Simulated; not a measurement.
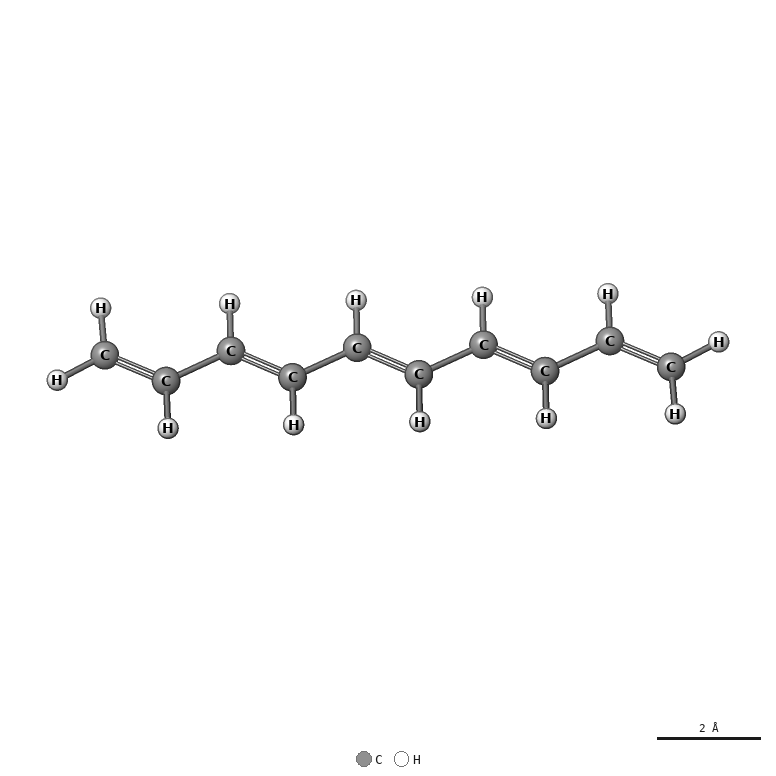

The species is neutral and a spin singlet. Geometry: a fixed input geometry, not necessarily a minimum. Basis: def2-SVP. Computed at fixed atoms with the program. R, U and RO name restricted, unrestricted and restricted open-shell orbitals; core potentials come with def2 and Stuttgart sets past Kr, some runs use density fitting (about 1 meV), and each entry rests on the lowest determinant that the runs found.

```xyz
22
charge 0, multiplicity 1
C     0.0000   -0.3094   -5.5360
C     0.0000    0.3272   -4.3523
C     0.0000   -0.3314   -3.0667
C     0.0000    0.3200   -1.8768
C     0.0000   -0.3276   -0.5952
C     0.0000    0.3276    0.5952
C     0.0000   -0.3200    1.8768
C     0.0000    0.3314    3.0667
C     0.0000   -0.3272    4.3523
C     0.0000    0.3094    5.5360
H     0.0000    0.2399   -6.4801
H     0.0000   -1.4023   -5.5938
H     0.0000    1.4241   -4.3377
H     0.0000   -1.4286   -3.0687
H     0.0000    1.4173   -1.8795
H     0.0000   -1.4247   -0.5908
H     0.0000    1.4247    0.5908
H     0.0000   -1.4173    1.8795
H     0.0000    1.4286    3.0687
H     0.0000   -1.4241    4.3377
H     0.0000   -0.2399    6.4801
H     0.0000    1.4023    5.5938
```

Give total energies (hartree), correlation energies and ⟨S²⟩ of the determinant for R-MP2 (10 frozen); R-PBE0; R-ωB97X; U-MP2 (10 frozen).

```tsv
method	energy (Eh)	correlation (mEh)	⟨S²⟩
U-MP2 (10 frozen)	-386.5608	-1225.4	1.48
R-MP2 (10 frozen)	-386.6249	-1319.8	–
R-PBE0	-387.4528	–	–
R-ωB97X	-387.8082	–	–
```
